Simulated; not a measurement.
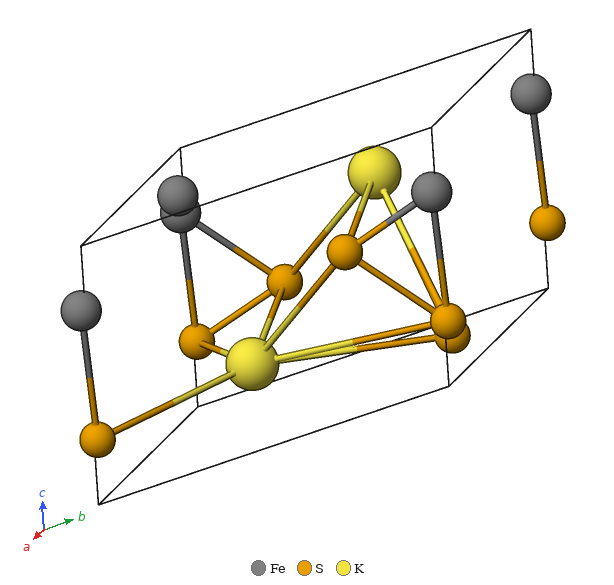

Drawn in the ball-and-stick manner and seen slightly off an axis. The lines enclose the simulation cell; boundary atoms appear with their images.

```
CELL_PARAMETERS angstrom
3.50816 5.65983 -0.04333
3.52403 -5.66975 0.15439
2.03562 0.08369 -4.87104
ATOMIC_POSITIONS crystal
Fe 0.99758 0.98785 0.75465
S 0.00653 0.01183 0.24920
K 0.35838 0.64323 0.74571
K 0.64636 0.35135 0.24929
Fe 0.29456 0.07123 0.89379
S 0.92334 0.71245 0.62120
S 0.70536 0.93221 0.11592
S 0.06545 0.28545 0.37606
```

Results below were computed with DFT, PAW plane waves, r2SCAN; the settings were a 500 eV plane-wave basis, k-point mesh 3×3×4, Fermi-Dirac smearing of 0.1 eV, collinear spins.

### Give the magnetic order and the moments.

In the lowest state found: ferromagnetic (within this cell). Site moments: 2 Fe +2.6 to +2.8 μB. The net spin moment of the whole cell is 6.1 μB, including what lies between the atoms and on sites without an arrow.

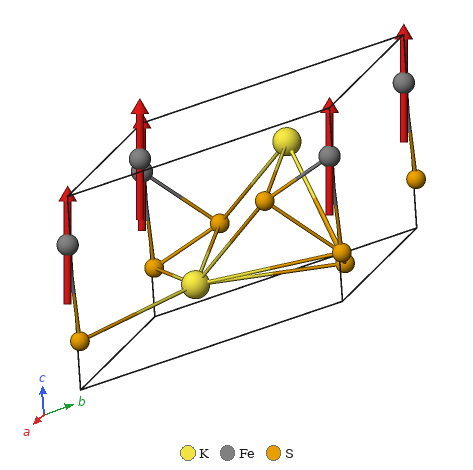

Arrows are the site magnetic moments above 0.25 μB (those induced on non-metal atoms are left out); longer means larger, and red and blue are up and down (without spin-orbit coupling the axis itself is arbitrary).

The picture shows a known structure type with a point defect put in, with the atoms shaken; the geometry isn't optimised. The program was used for an electronic-structure calculation on it.

At this level of theory the cell isn't at rest (compressed, at 7 GPa), so its distances can differ from those at equilibrium, the more so the softer the solid, and its magnetic state may change on relaxation.

Timing: the run behind this (8 atoms in its input) took 3.5 min of wall time on one thread (processor not recorded). The program was a development build.
